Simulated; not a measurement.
# SiC (F-43m): Si_i (6-fold void), q = 0, part 2 of 2

One charge state (0) of a self-interstitial in SiC (F-43m), run in a cell of 54 host atoms with 1 Si put in.

Plane-wave PAW DFT, r2SCAN; relaxation and single points of a defect supercell.

So far: The starting structure; Geometry, r2SCAN.

## 2. Geometry, r2SCAN (continued)

Level of this step: plane-wave PAW DFT, r2SCAN; relaxation of all atoms of a defect supercell; PAW set soft_1.

Relaxation path:

| step | energy less that of the first step (eV) | largest force component (eV/Å) |
| --- | --- | --- |
| 1 | 0.0000 | 18.2977 |
| 2 | -8.3162 | 6.7227 |
| 3 | -10.3948 | 2.5292 |
| 4 | -10.9273 | 0.7393 |
| 5 | -11.2343 | 0.7235 |
| 6 | -11.5650 | 0.6891 |
| 7 | -11.8311 | 0.0967 |
| 8 | -11.8317 | 0.1073 |
| 9 | -11.8331 | 0.0373 |
| 10 | -11.8333 | 0.0141 |

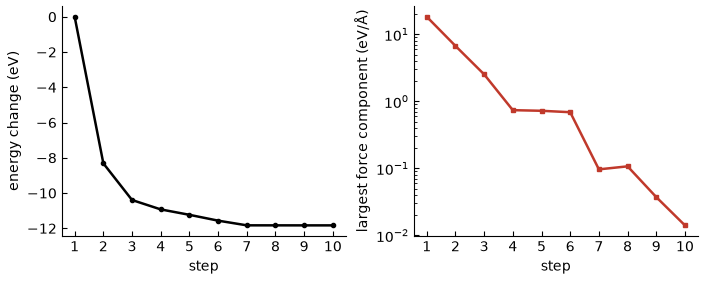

Energy and largest force along the relaxation.

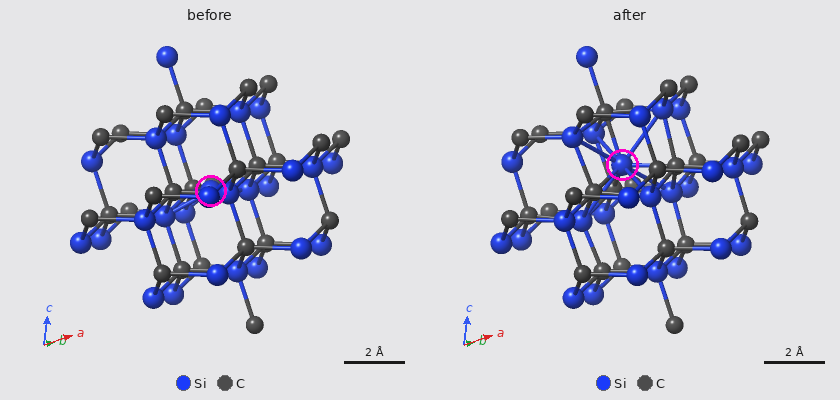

Before and after: the atoms that start within 5 Å of the centre. Si55, which moves most, is ringed if it is among them.

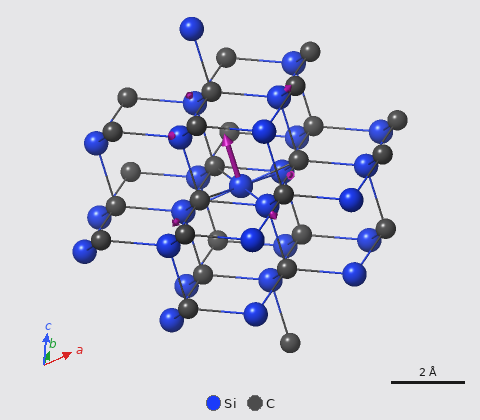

Displacements in the relaxation from the typed sites near the centre, exaggerated, the mean shift taken out; the longest in the cell stands for 0.92 Å.

The atoms that moved most (Å, from the sites as typed, ahead of the random displacement, the mean shift of all atoms taken out):

| atom | dx | dy | dz | length |
| --- | --- | --- | --- | --- |
| Si55 | 0.530 | 0.530 | -0.540 | 0.924 |
| Si23 | -0.186 | -0.011 | 0.009 | 0.186 |
| Si11 | -0.011 | -0.185 | 0.009 | 0.186 |
| Si29 | -0.006 | -0.006 | 0.181 | 0.181 |
| Si1 | -0.011 | -0.011 | -0.166 | 0.167 |
| Si19 | -0.006 | 0.161 | 0.014 | 0.162 |
| Si7 | 0.161 | -0.006 | 0.014 | 0.162 |
| C2 | -0.029 | -0.029 | 0.033 | 0.053 |

The largest force component ends at 0.0141 eV/Å, within the tolerance of 0.02 eV/Å. The energy fell by 11.83 eV, counted from the randomly displaced start.

Neighbours of Si55 at the end:

| atom | distance (Å) |
| --- | --- |
| C2 | 1.853 |
| C6 | 1.854 |
| C12 | 1.854 |
| C24 | 1.854 |
| Si1 | 2.349 |
| Si11 | 2.349 |
| Si23 | 2.350 |
| Si7 | 2.354 |
| Si19 | 2.354 |
| Si29 | 2.354 |

Among the atoms that came to bonding distance: Si1–Si55 2.35 Å (from 2.83); C2–Si55 1.85 Å (from 2.83); Si7–Si55 2.35 Å (from 2.83).

## 3. Single point

This run also reports how far each state near the gap is spread, and the spin density at the nuclei.

q0_M2.point/input.yaml

```yaml
crystal:
  checkpoint: "../q0_M2.relax.run"
  host: checkpoint
basis:
  ecutwfc: 500
  xc_grid: 2
hamiltonian:
  xc: r2scan
  pseudopotentials: { kind: paw, paw: { folder: soft_1 } }
kpoints:
  mp_grid: { grid: [2, 2, 2], shift: [0.5, 0.5, 0.5] }
magnetization:
  spin_polarized: true
  initial_magnetization: 2
  spin_locking: { lock_magnetization: hard }
scf:
  occupations: { method: fixed }
  max_iter: 80
output:
  forces: true
  eigenvalues: true
  charged_corrections:
    epsilon: 7.06
    static_epsilon: 10.43
    defect_position: [0.208333, 0.208333, 0.708333]
  eigenstates: { localisation: true }
  populations: true
  efg: {}
  band_densities: [{ bands: [v1, v1] }, { bands: [c1, c1] }]
  write_density: true
  write_potential: true
  volumetric_format: npy
checkpoint:
  read: "../q0_M2.relax.run"
  write: "../q0_M2.point.run"
  compress: false
  write_wavefunctions: false
  write_every: 100000
```

On the command line:

```console
dft run input.yaml --threads 4 --pin off --max-ram 7536MiB --backend cpu --events-out ev --progress --plain --runs-dir out
```

Numbers of over 12 decimals in the logs are rounded to 6 here.

Output:

```text
[...]
crystal.checkpoint: the structure is that of <dir>, a `relax` run, at its step 10: its result, under r2scan at a charge of 0 e; 55 atoms read, 0 with a starting moment; crystal.structure_sha256 for this input is
[...]
Crystal: 55 atoms, lattice volume = 558.142 Å³
Basis set: ecut = 500 eV, 14163 PW (Γ), exchange–correlation on 144×144×144 points (8 copies of the dense FFT grid, shifted against one another)
Bands: 166, of which v1, the nominal top of the filled ones, is band 110 counted from 1 (109 counted from 0)
Symmetry: 1 space group operations
[...]
k-points: 4 of 8 (time reversal used)
[...]
Stability of the state it starts from, as read at its close in the collinear treatment: not read, because the mixer in use, unlike msr1, does not test its closes by its own steps (another_mixer); its run was given moments
Starting moments: Σ|m| = 2 μB on 55 of 55 sites; this step starts from the density that it was given
[...]
SCF iter   1: F=—  HF=-24694.457582 eV  |F-HF|=—  |Δ(HF+E_count)|=         —  Δρ=2.53e-7 (↑2.53e-7 ↓2.53e-7)  dr2=1.18e-9  dr2_τ=4.67e-12  dr2_m=5.51e-13  M=2.000 μB ∫|m|=2.038 μB  β_m=1.20  ethr=1.77e-12  ⟨swp⟩=3.5  Hψ=3094  notcnv=0
[...]
SCF iter   2: F=-24694.457582 eV  HF=-24694.457582 eV  |F-HF|=2.80e-10  |Δ(HF+E_count)|=  2.11e-10  Δρ=1.93e-7 (↑1.93e-7 ↓1.93e-7)  dr2=6.84e-10  dr2_τ=2.71e-12  dr2_m=5.38e-14  M=2.000 μB ∫|m|=2.038 μB  ethr=1.00e-12  ⟨swp⟩=6.0  Hψ=5387  notcnv=0
SCF 1 converged in 2 iterations: F = -24694.457582 eV  dr2 = 6.84e-10
[...]
this state was not tested for a lower state beside it, because the mixer in use, unlike msr1, does not test its closes by its own steps (another_mixer; see scf.mixing.algorithm and scf.lower_state_search)
SCF converged after 2 iterations
Magnetization: 2.0000 μB (111.0000 up, 109.0000 down)
Absolute magnetization: 2.0397 μB (∫|ρ↑−ρ↓|, with the PAW one-centre terms)
[...]
Per-site moments (μB) at R_I (Å): [(0.013210, 0.751991), (0.013433, 0.764498), (0.00930397, 0.774454), [... 52 left out ...]
Free energy (F): -24694.457582 eV
[...]
Internal energy: -24694.457582 eV  (E = F + TS)
E sigma→0 (E₀):  -24694.457582 eV
Fermi energy:    12.376762 (↑ 12.511586, ↓ 12.117409) eV
[...]
--- Forces (eV/Å), atoms counted from 1 ---
  atom   1  Si    -0.00380312     0.00647138     0.00636880
  atom   2  C      0.00969598     0.01285271    -0.01178864
  [... 3 atoms left out ...]
  atom   6  C     -0.01111648    -0.00772040    -0.00874088
  [... 4 atoms left out ...]
  atom  11  Si    -0.00530033     0.00345594     0.00445604
  atom  12  C      0.00908584    -0.00997270     0.00479170
  [... 10 atoms left out ...]
  atom  23  Si     0.00961565     0.00082106    -0.00027963
  atom  24  C     -0.01055566     0.00914496     0.00184808
  [... 2 atoms left out ...]
  atom  27  Si     0.01426229     0.00089149     0.00518247
  atom  28  C     -0.00260534    -0.00228472    -0.00540642
  atom  29  Si    -0.01257200    -0.01127095    -0.00411938
  [... 25 atoms left out ...]
  atom  55  Si    -0.00680939    -0.00056638     0.00518065
  max |Σ_I F_I| component: 8.69e-3 eV/Å
--- PAW observables at the nuclei: V_zz in 10²¹ V/m², potentials from the cell's mean, atoms counted from 1 ---
  [... 2 lines on atoms farther from the defect left out ...]
  atom   2  C  V_zz =    +0.204233   η = 0.2297   by run symmetry: allowed
            electrostatic potential = -417.744127 V   contact ρ = 866.514156 e/Å³   contact ρ_s (e/Å³): all electrons +0.489599, valence +0.466581
  [... 6 lines on atoms farther from the defect left out ...]
  atom   6  C  V_zz =    +0.180540   η = 0.0134   by run symmetry: allowed
[...]
atom  11  Si V_zz =    -5.223909   η = 0.4249   by run symmetry: allowed
[...]
atom  12  C  V_zz =    +0.207282   η = 0.2335   by run symmetry: allowed
[...]
atom  23  Si V_zz =    -5.224816   η = 0.4240   by run symmetry: allowed
[...]
atom  24  C  V_zz =    +0.207351   η = 0.2409   by run symmetry: allowed
[...]
atom  27  Si V_zz =    -0.378801   η = 0.3128   by run symmetry: allowed
[...]
atom  28  C  V_zz =    +0.237486   η = 0.7115   by run symmetry: allowed
[...]
atom  29  Si V_zz =    -5.097125   η = 0.4414   by run symmetry: allowed
[...]
atom  55  Si V_zz =    -0.129760   η = 0.0601   by run symmetry: allowed
[...]
--- Band table (eV; the first three rows and the last of 8) ---
[...]
[... further k-points left out ...]
--- Löwdin populations: 55 sites ---
  site symbol       q [e]    m [muB]
     0     Si      2.9540     0.0646
     1      C      4.9547     0.0386
  [... 3 atoms left out ...]
     5      C      4.9568     0.0303
  [... 4 atoms left out ...]
    10     Si      2.9540     0.0644
    11      C      4.9549     0.0386
  [... 10 atoms left out ...]
    22     Si      2.9540     0.0645
    23      C      4.9549     0.0385
  [... 2 atoms left out ...]
    26     Si      2.9423     0.0211
    27      C      4.9858     0.0124
    28     Si      2.9511     0.0705
  [... 25 atoms left out ...]
    54     Si      2.9292     0.1971
  spilling = 0.013345 (of n_electrons = 220.000000)
--- Band densities, each state counted as filled ---
  window                                       electrons  max residual (eV)  cut levels
  bands: [v1, v1]                    1.000000 + 1.000000             5.9e-6           2
  bands: [c1, c1]                    1.000000 + 1.000000             6.4e-6           1
```

Elapsed: 22 s, on 4 threads of Intel Xeon Gold 6455B (Sapphire Rapids), shared host; peak memory 2.8 GiB.

From eigenstates.tsv, first k-point; energies on the run's zero. The participation number counts the atoms that a state is spread over, of 55; bands count from 0.

| spin | band | energy (eV) | occupation | participation | largest share on | share |
| --- | --- | --- | --- | --- | --- | --- |
| down | 103 | 8.822 | 1.00 | 32.2 | C52 | 0.07 |
| down | 104 | 8.913 | 1.00 | 39.4 | C52 | 0.05 |
| down | 105 | 8.913 | 1.00 | 39.3 | C52 | 0.05 |
| down | 106 | 9.448 | 1.00 | 34.7 | C46 | 0.06 |
| down | 107 | 9.449 | 1.00 | 34.7 | C34 | 0.06 |
| down | 108 | 12.117 | 1.00 | 34.9 | Si55 | 0.07 |
| down | 109 | 12.242 | 0.00 | 46.2 | Si55 | 0.04 |
| down | 110 | 12.242 | 0.00 | 46.2 | Si55 | 0.04 |
| down | 111 | 12.797 | 0.00 | 39.9 | Si55 | 0.07 |
| down | 112 | 13.020 | 0.00 | 44.9 | Si17 | 0.04 |
| down | 113 | 13.020 | 0.00 | 44.9 | Si41 | 0.04 |
| up | 105 | 8.882 | 1.00 | 38.8 | C52 | 0.05 |
| up | 106 | 9.417 | 1.00 | 34.2 | C46 | 0.06 |
| up | 107 | 9.417 | 1.00 | 34.2 | C34 | 0.06 |
| up | 108 | 11.922 | 1.00 | 40.2 | Si55 | 0.06 |
| up | 109 | 11.923 | 1.00 | 40.2 | Si55 | 0.06 |
| up | 110 | 11.929 | 1.00 | 35.3 | Si55 | 0.07 |
| up | 111 | 12.636 | 0.00 | 33.5 | Si55 | 0.09 |
| up | 112 | 12.822 | 0.00 | 43.3 | Si17 | 0.04 |
| up | 113 | 12.823 | 0.00 | 43.3 | Si41 | 0.05 |
| up | 114 | 13.237 | 0.00 | 41.7 | Si55 | 0.06 |
| up | 115 | 13.307 | 0.00 | 41.9 | Si5 | 0.05 |

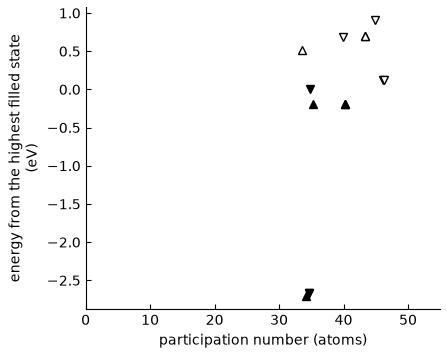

States next to the filling edge at the first k-point: energy against spread. Filled marks are occupied, open marks empty; triangles up and down are the spins.

Under r2SCAN at the first k-point of a 2×2×2 shifted mesh, the highest filled state is spin down, spread over 35 of 55 atoms, and the lowest empty one, 0.12 eV above it, is spin down, spread over 46 of 55 atoms.

Valence electrons by atom (Löwdin), nearest atoms first, with the excess over far atoms of the same element, which can also hold differences between inequivalent host sites (the log counts sites from 0):

| atom | distance from the centre (Å) | electrons | excess |
| --- | --- | --- | --- |
| Si55 | 0.92 | 2.929 | -0.024 |
| C12 | 1.77 | 4.955 | -0.027 |
| C24 | 1.77 | 4.955 | -0.027 |
| C6 | 1.78 | 4.957 | -0.025 |
| Si29 | 1.97 | 2.951 | -0.002 |
| Si11 | 1.97 | 2.954 | 0.001 |
| Si23 | 1.97 | 2.954 | 0.001 |
| C2 | 2.78 | 4.955 | -0.027 |

The largest moments in the atoms' spheres: Si55 0.05, Si5 0.02, Si19 0.01, Si7 0.01, Si29 0.01, C2 0.01 μB.

Isotropic hyperfine couplings from the contact spin densities (Fermi contact term with core polarisation, no dipolar part), the largest:

| atom | isotope | distance from the centre (Å) | contact spin density (e/Å³) | A (MHz) |
| --- | --- | --- | --- | --- |
| Si55 | 29Si | 0.92 | 0.911 | -60.0 |
| C6 | 13C | 1.78 | 0.505 | 42.1 |
| C2 | 13C | 2.78 | 0.490 | 40.8 |
| C12 | 13C | 1.77 | 0.489 | 40.7 |
| C24 | 13C | 1.77 | 0.488 | 40.6 |
| Si5 | 29Si | 3.61 | 0.392 | -25.8 |
| C4 | 13C | 4.19 | 0.211 | 17.5 |
| C18 | 13C | 4.71 | 0.210 | 17.5 |
| C42 | 13C | 4.71 | 0.210 | 17.5 |
| Si19 | 29Si | 2.98 | 0.261 | -17.2 |

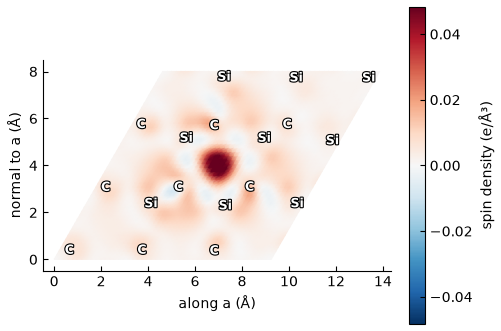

Spin density in the ab plane at fractional z = 0.708, through the centre, with atoms of Si and C within 0.45 Å of it.

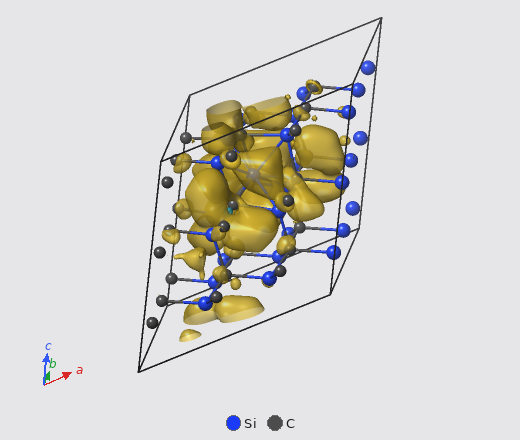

Surfaces of spin density = ±0.0072 e/Å³, which hold about 50 % of the integral of its size. The two colours are the two signs. Bonds to atoms that aren't drawn are left out.

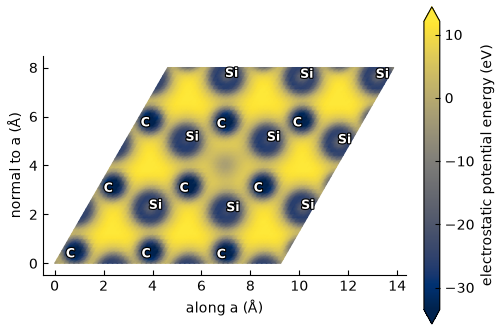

Electrostatic potential energy in the ab plane at fractional z = 0.708, through the centre, with atoms of Si and C within 0.45 Å of it. With pseudopotentials it is smooth inside the atoms' cores, unlike the true potential.

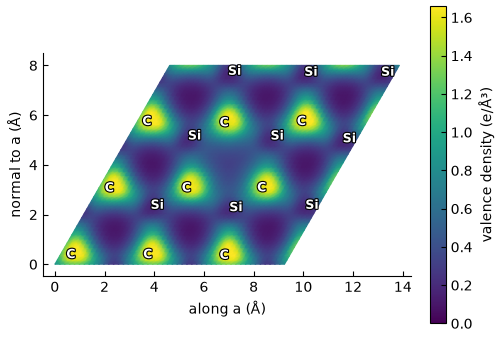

Valence density in the ab plane at fractional z = 0.708, through the centre, with atoms of Si and C within 0.45 Å of it. It is the smooth field of the valence electrons, not physical close to the nuclei.

## 4. What came out

| Property | Result |
| --- | --- |
| charge | 0 |
| total moment | 2.00 μB, locked in the input |
| energy gained in the first finished relaxation of this state as set up | 11.83 eV, from the start as set up |
| largest displacement from the places given at the start | 0.92 Å |
| neighbours of Si55 | C 1.85, C 1.85, C 1.85, C 1.85, Si 2.35, Si 2.35, Si 2.35, Si 2.35, Si 2.35, Si 2.35 Å |
| highest filled state at the first k-point | spin down, spread over 35 of 55 atoms |
| lowest empty state at the first k-point | 0.12 eV above it, spin down, spread over 46 of 55 atoms |

**Reading.** At charge 0 the cell relaxes by 11.83 eV from its start (a figure that depends in part on that start) in its first finished relaxation; after the last one (r2SCAN) atoms stand up to 0.92 Å from the places given at the start; at the first k-point the highest filled state is spread over 35 of 55 atoms and the lowest empty one lies 0.12 eV above it. The energy fell by 11.833 eV from the randomly displaced start; against the sites as typed, Si55 ends farthest off, by 0.92 Å, once the mean shift is taken out. Si55 ends 0.92 Å from where it was put, so the defect's name tells the start alone. Under r2SCAN the spin or a carrier reads as spread out; as far as it is, those hyperfine couplings shrink as the cell grows and aren't those of a centre alone. What this leaves open: r2SCAN makes the gap too small and tends to spread out bound carriers.

[Logs are printed without paths, hosts, clocks, repeated set-up lines and the standing remarks that a program may print on its own settings, such as how far it seeks lower states.]

[Hosts, paths, dates, database ids (printed as entryN), source tags and the programs' standing remarks are cut or masked in the printed files.]

[A defect's name tells the site on which it was built; relaxed atoms can leave that site.]

[For some hosts the program warned that the k-mesh of the response run may be too coarse for force constants and the static dielectric constant; such warnings are not shown here.]
